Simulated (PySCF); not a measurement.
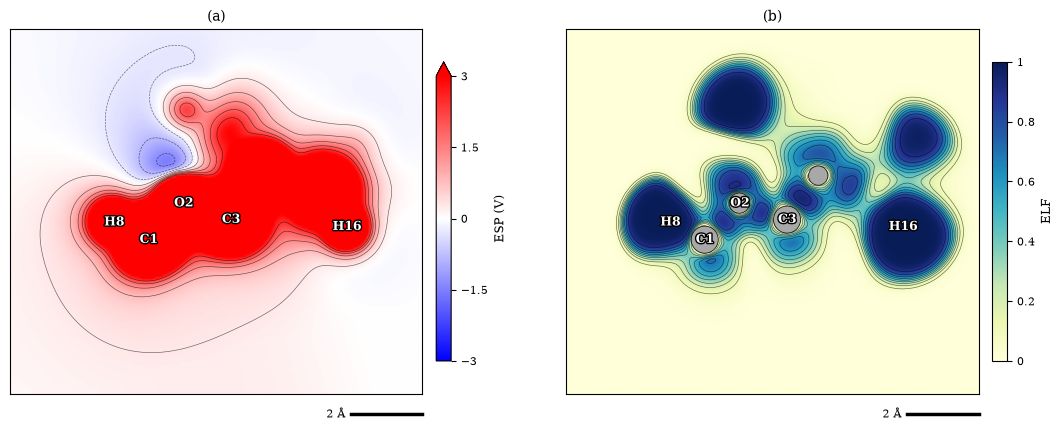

The picture shows: C$_{3}$H$_{12}$OSi$_{2}$ (SMILES COCC([SiH3])[SiH3]). (a) electrostatic potential; (b) ELF on the plane of atoms O2, C1 and H8. Grey discs cover the atomic cores in the ELF map.

Geometry: GFN2-xTB, NEB image 0 of 0 to 8.

Method: PySCF 2.14.0, PBE0/pcSseg-1, SCF density, gas phase, non-relativistic.

| atom | x (Å) | y (Å) | z (Å) |
| --- | --- | --- | --- |
| C | 2.4053 | -1.1845 | -0.5372 |
| O | 1.4558 | -0.4592 | 0.1946 |
| C | 0.5277 | 0.2495 | -0.5964 |
| C | -0.5252 | 0.7893 | 0.3509 |
| Si | -0.7454 | -0.5657 | 1.6817 |
| Si | -2.0907 | 1.3289 | -0.5713 |
| H | 3.0390 | -0.5163 | -1.1339 |
| H | 3.0192 | -1.7195 | 0.1851 |
| H | 1.9235 | -1.9037 | -1.2121 |
| H | 0.0731 | -0.4385 | -1.3277 |
| H | 1.0371 | 1.0446 | -1.1636 |
| H | -0.1065 | 1.6638 | 0.8568 |
| H | -1.9804 | -0.2521 | 2.4146 |
| H | -0.9204 | -1.8658 | 1.0339 |
| H | 0.3579 | -0.5914 | 2.6359 |
| H | -1.7392 | 2.2948 | -1.6202 |
| H | -3.0171 | 1.9618 | 0.3662 |
| H | -2.7223 | 0.1702 | -1.2088 |

Q: What does the map show?

A:
- The plane passes through C, O and H nuclei.
- C–O (1.40 Å): the ELF peaks at about 0.90 between the atoms, as expected for a shared but strongly polarised pair.
- C–H (1.09 Å): the ELF climbs to about 1 towards the hydrogen, as it does in any bond to H: an ordinary covalent bond to hydrogen.
- The ELF also peaks beside O2, away from the bonds: lone-pair regions.
- Outside the dense part of the molecule the potential is most negative (−1.5 V) near O2.

The PBE0/pcSseg-1 NMR shielding run behind this (18 atoms in its input) took 29 s of wall time on one thread of Intel Xeon 6975P-C, with a peak memory of 0.82 GiB. The host was shared, so the time is rough.
